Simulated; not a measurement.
# Ligand exchange: SiN2H6 + Se(CH3)(SiH3) → Si2N2H8 + SeH(CH3)

Species: SiN2H6 `NN[SiH3]`, singlet; Se(CH3)(SiH3), singlet; Si2N2H8 `NN([SiH3])[SiH3]`, singlet; SeH(CH3), singlet. The partners trade H for SiH3: N–H and Se–SiH3 bonds give way to N–SiH3 and Se–H.

Shapes, held fixed at every level: PBE0-D4/def2-TZVP. Flexible molecules stand in one conformer, not always the lowest. Programs: an electronic-structure code. The zero-point and thermal change to 298 K, harmonic and unscaled (PBE0-D4/def2-TZVP), is -8.1 kJ/mol.

```json
{"level": "HF/def2-SVP", "kind": "Hartree–Fock", "ΔH(298 K) (kJ/mol)": "-7.6", "less CCSD(T)/def2-TZVPP": "0.0", "core time (sum over the molecules)": "–"}
{"level": "PBE-D4/def2-TZVPP", "kind": "GGA", "ΔH(298 K) (kJ/mol)": "+6.6", "less CCSD(T)/def2-TZVPP": "+14.2", "core time (sum over the molecules)": "24 s"}
{"level": "r2SCAN-D4/def2-TZVPP", "kind": "meta-GGA", "ΔH(298 K) (kJ/mol)": "+1.3", "less CCSD(T)/def2-TZVPP": "+8.9", "core time (sum over the molecules)": "44 s"}
{"level": "BHLYP-D4/def2-TZVPP", "kind": "global hybrid", "ΔH(298 K) (kJ/mol)": "-4.6", "less CCSD(T)/def2-TZVPP": "+3.0", "core time (sum over the molecules)": "27 s"}
{"level": "PBE0-D4/def2-TZVPP", "kind": "global hybrid", "ΔH(298 K) (kJ/mol)": "+6.2", "less CCSD(T)/def2-TZVPP": "+13.8", "core time (sum over the molecules)": "28 s"}
{"level": "r2SCAN0-D4/def2-TZVPP", "kind": "global hybrid", "ΔH(298 K) (kJ/mol)": "+2.3", "less CCSD(T)/def2-TZVPP": "+9.9", "core time (sum over the molecules)": "44 s"}
{"level": "wB97X-V/def2-TZVPP", "kind": "range-separated hybrid", "ΔH(298 K) (kJ/mol)": "-2.3", "less CCSD(T)/def2-TZVPP": "+5.3", "core time (sum over the molecules)": "70 s"}
{"level": "CCSD(T)/def2-TZVPP", "kind": "coupled cluster or CI", "ΔH(298 K) (kJ/mol)": "-7.6", "less CCSD(T)/def2-TZVPP": "0.0", "core time (sum over the molecules)": "11 min"}
```

The highest level, CCSD(T)/def2-TZVPP, gives ΔH(298 K) = -7.6 kJ/mol; the levels span -7.6 to +6.6. They disagree on the sign: 4 of 8 are positive. The column of differences is taken from that level and isn't an error. No measured value is set beside it here. Relativity is left out for Se unless named. Correlated rows may include outer-core shells of Se, which these sets cover unevenly. Core time is wall time times threads, on shared x86 and Arm servers, and rough.

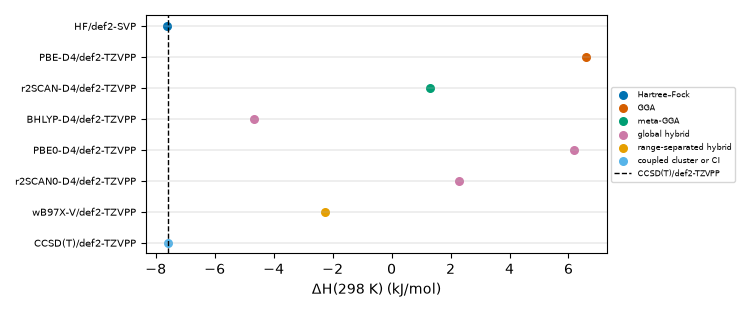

The values of the table, level by level.

Timing: 36 timed runs behind this (inputs of 6 to 12 atoms) needed 1.1 s to 4 min of wall time each (median 3.4 s), on 2 to 4 threads of Intel Xeon Platinum 8581C (where recorded). For example: PBE-D4/def2-TZVPP single point (4 runs), 1.4 to 5.5 s each; BHLYP-D4/def2-TZVPP single point (4 runs), 1.4 to 6.5 s each; CCSD(T)/def2-SVP single point (4 runs), 1.1 to 8 s each; r2SCAN-D4/def2-TZVPP single point (4 runs), 2.4 to 11 s each; wB97X-V/def2-TZVPP single point (4 runs), 3.3 to 18 s each; PBE0-D4/def2-TZVP vibrational analysis (4 runs), 43 s to 4 min each. The times give a sense of scale, and aren't a controlled comparison. Some hosts were shared, and the program was a development build.
